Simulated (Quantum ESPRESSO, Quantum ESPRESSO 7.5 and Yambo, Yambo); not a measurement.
# How the form of the self-energy moves the gap of HgIBr (1T monolayer (Janus))

Aim: compare treatments of exchange, screening and correlation for the gap of HgIBr (1T monolayer (Janus)).

Program: Quantum ESPRESSO 7.5 and Yambo 5.3.0. Level of theory: PBE and many-body steps on it, plane waves. Results are calculated unless marked as measured.

### Step 1. Set-up

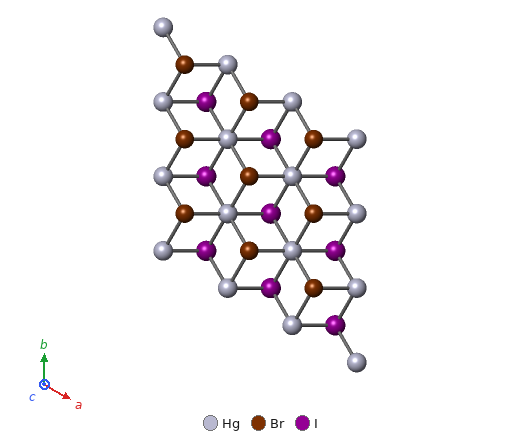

The cell as given, from above (mercury light grey, bromine brown, iodine purple). 3×3×1 cells are drawn. Some periodic images of atoms are drawn too.

The cell holds 3 atoms: 1 Hg, 1 Br and 1 I. Its edges and angles: a = 4.264 Å, b = 4.264 Å, c = 15.000 Å, α = 90.0°, β = 90.0°, γ = 120.0°. Vacuum lies along c.

The structure was relaxed with PBE. The runs that relaxed it are not among those shown. Spin-orbit coupling is left out unless a step names it.

### Step 2. Empty states on the mesh, 6×6×1 mesh, 345 bands

This step: Quantum ESPRESSO 7.5; DFT, PBE, plane waves, norm-conserving pseudopotentials.

The sums over transitions need many empty states on a uniform mesh; this step solves for them.

pw.in

```
&control
  calculation = 'nscf'
  prefix = 'x'
  outdir = 'o'
  pseudo_dir = 'pseudo'
/
&system
  ibrav = 0
  nat = 3
  ntyp = 3
  ecutwfc = 76.0
  nbnd = 345
  force_symmorphic = .true.
/
&electrons
  conv_thr = 1e-9
  electron_maxstep = 80
  diago_full_acc = .true.
  diago_thr_init = 5e-6
/
ATOMIC_SPECIES
  Hg 200.59 Hg.upf
  Br 79.904 Br.upf
  I 126.9 I.upf
CELL_PARAMETERS angstrom
  4.2644372439 0.0000000000 0.0000000000
  -2.1322186220 3.6931109861 0.0000000000
  0.0000000000 0.0000000000 15.0000000000
ATOMIC_POSITIONS crystal
  Hg 0.0000000000 0.0000000000 0.5049140679
  Br 0.3333333333 0.6666666667 0.6077912172
  I 0.6666666667 0.3333333333 0.3872947150
K_POINTS automatic
  6 6 1 0 0 0
```

Started as:

```bash
$ OMP_NUM_THREADS=1 mpirun -n 4 pw.x -nk 4 -in pw.in > pw.out
```

The program printed:

```text
Program PWSCF v.7.5 starts

     This program is part of the open-source Quantum ESPRESSO suite
     for quantum simulation of materials; please cite
         "P. Giannozzi et al., J. Phys.:Condens. Matter 21 395502 (2009);
         "P. Giannozzi et al., J. Phys.:Condens. Matter 29 465901 (2017);
         "P. Giannozzi et al., J. Chem. Phys. 152 154105 (2020);
     in publications or presentations arising from this work. More details at

     Atomic positions and unit cell read from directory:
     o/x.save/

     Message from routine setup:
[...]
-175.3847-122.2436-122.2435-122.2388-114.5785 -62.9158 -62.9156 -62.9113
[...]
19.5643  20.1117  20.2605  20.6384  20.9730  21.2282  21.4570  21.7490
     [... 32 further rows ...]
    68.4619  68.5401  68.6979  68.8690  68.9380  69.0351  69.1840  69.2002
    69.5078

          k = 0.0000-0.5774 0.0000 ( 17824 PWs)   bands (ev):

     [... further k-points ...]

     highest occupied, lowest unoccupied level (ev):    -0.7806    0.8614

     XML data file, pseudopotentials, collected wavefunctions

=------------------------------------------------------------------------------=
   JOB DONE.
=------------------------------------------------------------------------------=
```

Elapsed: 4 min, on 4 MPI ranks of Arm Neoverse V1, shared host; peak memory 2.4 GiB; 16 min of CPU time.

This step gave:

| Quantity | Value |
| --- | --- |
| gap | 1.642 eV |
| k of the valence top | 0, 0, 0 |
| k of the conduction bottom | 0, -0.5, 0 |
| least direct gap | 1.657 eV |
| k points computed | 7 |
| lowest point of the top converged band, above the valence top | 69.6083 eV |

On this mesh the gap is 1.642 eV.

The density comes from a self-consistent run that is not shown.

### Step 3. Conversion and set-up

This step: Yambo 5.3.0; conversion and set-up on PBE, plane waves, norm-conserving pseudopotentials.

The states are converted to the many-body program's format and the q mesh is built.

Started as:

```bash
$ (cd o/x.save; p2y > p2y.log; mv SAVE ../..); yambo > setup.log
```

The program printed:

```text
 Yambo, version 5.3.0

 [02] CORE Variables Setup
 =========================

  [02.01] Unit cells
  ==================

  Cell kind             :  HCP
  Atoms in the cell     :  Hg  Br  I
  number of Hg atoms    :  1
  number of Br atoms    :  1
  number of I  atoms    :  1

  List of atomic masses
  Mass of Hg    :  200.5900
  Mass of Br    :  79.90400
  Mass of I     :  126.9000

  List of atomic coordinates    : [cc]
  Hg1       :   0.00000   0.00000  14.31224  order 1
  Br1       : -0.46592E-09   4.6526       17.228      order 2
[...]
BZ  Q-points                                      :   36

 K/Q-points units:
 rlu = crystal or reduced units; cc = cartesian coordinates; iku = interal k-units

 Q [1]          [rlu]:  0.000000  0.000000  0.000000
 Q [2]          [rlu]:  0.20172E-16  0.16667       0.0000
 Q [3]          [rlu]:  0.40344E-16  0.33333       0.0000
 Q [4]          [rlu]: -0.60516E-16 -0.50000       0.0000
 Q [5]          [rlu]:  0.166667  0.166667  0.000000
 Q [6]          [rlu]:  0.166667  0.333333  0.000000
 Q [7]          [rlu]:  0.333333  0.333333  0.000000

  [03.01] X indexes
  =================

   [03.01.01] Sigma indexes
   ========================

 [06] Game Over & Game summary
```

### Step 4. G0W0, Godby-Needs plasmon pole

G0W0 replaces the xc potential by the self-energy, built once from these orbitals. Only a window of levels is corrected, while the sums run over the empty bands that the input names.

This step: G0W0 on PBE, plane waves, norm-conserving pseudopotentials.

gw2.in

```
HF_and_locXC
gw0
dyson
ppa
em1d
rim_cut
rim_w
RandQpts= 3000000
RandGvec= 100 RL
CUTGeo= "slab z"
RandGvecW= 9 RL
EXXRLvcs= 76 Ry
VXCRLvcs= 304 Ry
Chimod= "HARTREE"
% BndsRnXp
 1 | 177 |
%
NGsBlkXp= 8 Ry
% LongDrXp
 1 | 1 | 0 |
%
% GbndRnge
 1 | 177 |
%
DysSolver= "n"
ExtendOut
PPAPntXp= 27.21138 eV
% QPkrange
 1 | 1 | 30 | 33 |
 4 | 4 | 30 | 33 |
%
```

Started as:

```bash
$ OMP_NUM_THREADS=1 mpirun -n 4 yambo -F gw2.in -J gw2 -C gw2 > gw2.log
```

The program printed:

```text
 Yambo, version 5.3.0

 [02] CORE Variables Setup
 =========================

  [... cell, symmetries and grids as in the set-up ...]

  [02.05] Energies & Occupations
  ==============================

  [X] === General ===
  [X] Electronic Temperature                        :  0.000000  0.000000 [eV K]
  [X] Bosonic    Temperature                        :  0.000000  0.000000 [eV K]
  [X] Finite Temperature mode                       : no
  [X] El. density                                   :  0.26245E+24 [cm-3]
  [X] Fermi Level                                   : -0.780570 [eV]

  [X] === Gaps and Widths ===
  [X] Conduction Band Min                           :  1.641968 [eV]
  [X] Valence Band Max                              :  0.000000 [eV]
  [X] Filled Bands                                  :  31
  [X] Empty Bands                                   :    32   345
  [X] Direct Gap                                    :  1.656566 [eV]
  [X] Direct Gap localized at k                     :  1
  [X] Indirect Gap                                  :  1.641968 [eV]
  [X] Indirect Gap between kpts                     :   1   4
  [X] Last valence band width                       :  0.490953 [eV]
  [X] 1st conduction band width                     :  0.559780 [eV]

 [03] Transferred momenta grid and indexing
 ==========================================

 IBZ Q-points                                      :   7
 BZ  Q-points                                      :   36

 K/Q-points units:
 rlu = crystal or reduced units; cc = cartesian coordinates; iku = interal k-units

 Q [1]          [rlu]:  0.000000  0.000000  0.000000
 Q [2]          [rlu]:  0.20172E-16  0.16667       0.0000
 Q [3]          [rlu]:  0.40344E-16  0.33333       0.0000
 Q [4]          [rlu]: -0.60516E-16 -0.50000       0.0000
 Q [5]          [rlu]:  0.166667  0.166667  0.000000
 Q [6]          [rlu]:  0.166667  0.333333  0.000000
 Q [7]          [rlu]:  0.333333  0.333333  0.000000

 [04] Coloumb potential Random Integration (RIM)
 ===============================================

 Performing RIM of v_slab

  [04.01] RIM initialization
  ==========================

  * Diagonal components only detected *

  8 x (sBL volume)        :  0.034577 [a.u.]
  sBZ random points       :  3000000
  Points outside the sBZ  :  24001124
  RL volume               :  0.155596 [a.u.]
  Integrated volume       :  0.155588 [a.u.]

  [04.02] RIM integrals
  =====================

  Gamma point sphere radius             :  0.035232 [a.u.]
  Points outside the sphere             :  2398760
  [Int_sBZ(q=0) 1/q^2]*(Vol_sBZ)^(-1/3) =:  7.416161
                                 should be <:  7.795600

  Summary of Coulomb integrals for non-metallic bands |Q|[au] RIM/Bare

  Q [1] 0.100000E-4 0.951327 * Q [2] 0.150050 0.966054
  Q [5] 0.259895 1.014281 * Q [3] 0.300101 1.017096
  Q [6] 0.396996 1.015519 * Q [4] 0.450151 1.013628
  Q [7] 0.519790 1.010763
  Non-periodic chartesian directions : none
  Optical renormalization            :  28.34589 [au]
  Polarizability dimension           : length

 [05] Coloumb potential CutOffslab
 =================================

 Cut directionsZ
 Slab Cutoff:Z
 Symmetry test passed : yes

 [06] Dipoles
 ============

  [06.01] Setup: observables and procedures
  =========================================

  [WARNING] [x,Vnl] slows the Dipoles computation. To neglect it rename the ns.kb_pp file

 [07] Dynamic Dielectric Matrix (PPA)
 ====================================

 [WR./gw2//ndb.pp]---------------------------------------------------------------
  Brillouin Zone Q/K grids (IBZ/BZ)                :    7   36    7   36
  RL vectors                                       :  20933 [WF]
  Coulomb cutoff potential                         : slab z
  Electronic Temperature                           :  0.000000 [K]
  Bosonic    Temperature                           :  0.000000 [K]
  PPA    diel. fun.  energies                      : Perdew, Burke & Ernzerhof(X)+Perdew, Burke & Ernzerhof(C)
[...]
RL vectors in the sum                            :  20933
  [r,Vnl] included                                 : yes
  Field direction                                  :  0.707107E-5  0.707107E-5   0.00000
  BZ energy Double Grid                            : no
  BZ energy DbGd points                            : 0
  BZ Q point size factor                           : -1.000000
  X Optical Averaged directions                    : none

 [08] Local Exchange-Correlation + Non-Local Fock
 ================================================

 [VXC] Plane waves :  142885
 [EXS] Plane waves :  17899

 QP @ state[ 1 ] K range:  1  1
 QP @ state[ 1 ] b range:   30   33
 QP @ state[ 2 ] K range:   4   4
 QP @ state[ 2 ] b range:   30   33

 [xc] Functional : Perdew, Burke & Ernzerhof(X)+Perdew, Burke & Ernzerhof(C)
 [xc] LIBXC used to calculate xc functional
  PP Number of Atomic Species                      :  3
  NLCC RL compoments                               :  142885
  PP Number of Atomic Species                      :  3
  NLCC RL compoments                               :  142885

 [xc] E_xc :  -48.08520 [Ha]
      E_xc :  -96.17040 [Ry]

  Local XC kind (lXC) : Perdew, Burke & Ernzerhof(X)+Perdew, Burke & Ernzerhof(C)
  Non-Local XC kind (nlXC) : Hartree-Fock

  Corrections @ K [1] :  [eV]
 <30|nlXC|30> = -17.70279 -0.37067E-17 <30|lXC|30> = -14.96392 -0.18882E-15
 <31|nlXC|31> = -17.70281 -0.65407E-18 <31|lXC|31> = -14.96392 -0.28323E-15
 <32|nlXC|32> = -10.22575 -0.28129E-17 <32|lXC|32> = -12.93476  0.000000
 <33|nlXC|33> = -5.389911  0.10724E-17 <33|lXC|33> = -9.068987  0.000000

  Corrections @ K [4] :  [eV]
 <30|nlXC|30> = -18.57402 -0.13804E-16 <30|lXC|30> = -14.88159 -0.47204E-16
 <31|nlXC|31> = -18.36651  0.11181E-16 <31|lXC|31> = -15.08969 -0.50745E-15
 <32|nlXC|32> = -10.32454 -0.29779E-17 <32|lXC|32> = -13.16993  0.47204E-16
 <33|nlXC|33> = -5.394329  0.14232E-17 <33|lXC|33> = -9.161292  0.59005E-16

 [09] Dyson equation: Newton solver
 ==================================

  [09.01] RIM-W interpolation
  ===========================

  [WARNING] RIM-W works only for 2D semiconductors with slab cutoff
  Found compatible q grid: 2D
  q_min[ 1 ]:  0.16667      0.21887E-11   0.0000     [rlu]
   0.166667  0.083333  0.000000 [iku]
  q_min[ 2 ]:  0.20172E-16  0.16667       0.0000     [rlu]
   0.20172E-16  0.16667       0.0000     [iku]
  G-vectors :   9
  G-vectors loaded:   61
  Number of interpolated frequencies:  2

  Evaluating coefficients q = 0
  Evaluating coefficients q = 0

  [09.02] RIM-W integrals
  =======================

  8 x (sBL volume)        :  0.034577 [a.u.]
  sBZ random points       :  3000000
  Points outside the sBZ  :  24001124
  RL volume               :  0.155596 [a.u.]
  Integrated volume       :  0.155588 [a.u.]

  [09.03] RIM integrals
  =====================

  Comparison between head Wc = W - v averages: < Wc > [au] RIM-W/RIM

   < -Wc [Q = 1] > 0.227676E-1 0.193395E-4 * < -Wc [Q = 2] > 0.004906 0.004768
   < -Wc [Q = 3] > 0.001026 0.001012 * < -Wc [Q = 4] > 0.364295E-3 0.360731E-3
   < -Wc [Q = 5] > 0.001458 0.001435 * < -Wc [Q = 6] > 0.512011E-3 0.507511E-3
   < -Wc [Q = 7] > 0.252236E-3 0.251026E-3

  Comparison between head Wc = W - v averages: < Wc > [au] RIM-W/RIM

   < -Wc [G = 1,G`=0] > 0.227676E-1 0.193395E-4 * < -Wc [G = 2,G`=0] >-0.001301 0.000000
   < -Wc [G = 3,G`=0] >-0.001301 0.000000 * < -Wc [G = 4,G`=0] >-0.264368E-4  0.00000
   < -Wc [G = 5,G`=0] >-0.264435E-4  0.00000 * < -Wc [G = 6,G`=0] > 0.114559E-3  0.00000
   < -Wc [G = 7,G`=0] > 0.114565E-3  0.00000 * < -Wc [G = 8,G`=0] >-0.132171E-4  0.00000
   < -Wc [G = 9,G`=0] >-0.132172E-4  0.00000

 [10] G0W0 (W PPA)
 =================

 [  GW  ] Bands range     :    1  177
 [GW/PPA] G damping       :  0.100000 [eV]

 QP @ state[ 1 ] K range:  1  1
 QP @ state[ 1 ] b range:   30   33
 QP @ state[ 2 ] K range:   4   4
 QP @ state[ 2 ] b range:   30   33

  Sc/G bands                                       :    1  177
  Sc/G damping                                     :  0.100000 ev
  Sc bands terminator                              : no
  Sx RL components                                 :  17899

  QP @ state[ 1 ] K range                          :  1  1
  QP @ state[ 1 ] b range                          :   30   33
  QP @ state[ 2 ] K range                          :   4   4
  QP @ state[ 2 ] b range                          :   30   33
  GF energies kind                                 : Perdew, Burke & Ernzerhof(X)+Perdew, Burke & Ernzerhof(C)
  GF WF`s kind                                     : Perdew, Burke & Ernzerhof(X)+Perdew, Burke & Ernzerhof(C)
  Xs energies kind                                 : Perdew, Burke & Ernzerhof(X)+Perdew, Burke & Ernzerhof(C)
  Xs WF`s kind                                     : Perdew, Burke & Ernzerhof(X)+Perdew, Burke & Ernzerhof(C)

 [14] Game Over & Game summary
```

This step gave:

```
G0W0 gap on the points computed              : 3.042 eV
starting gap on the mesh                     : 1.642 eV
k of the valence top                         : 0, 0, 0
k of the conduction bottom                   : 0, 0, 0
least direct G0W0 gap on the computed points : 3.042 eV
Z at the valence top                         : 0.7856
Z at the conduction bottom                   : 0.8111
```

The gap on the mesh goes from 1.64 eV to 3.04 eV, a correction of +1.40 eV.

(Part 1 of 2 ends here.)

[Paths, hosts, dates, memory and timing lines, banners, echoed tables and standing remarks are left out of the program output.]

[Logs are printed without paths, hosts, clocks, repeated set-up lines and the standing remarks that a program may print on its own settings, such as how far it seeks lower states.]

[Runs of the session that timed out or met a known fault of the program may be left out.]

[Hosts, paths, dates, database ids (printed as entryN), source tags and the programs' standing remarks are cut or masked in the printed files.]
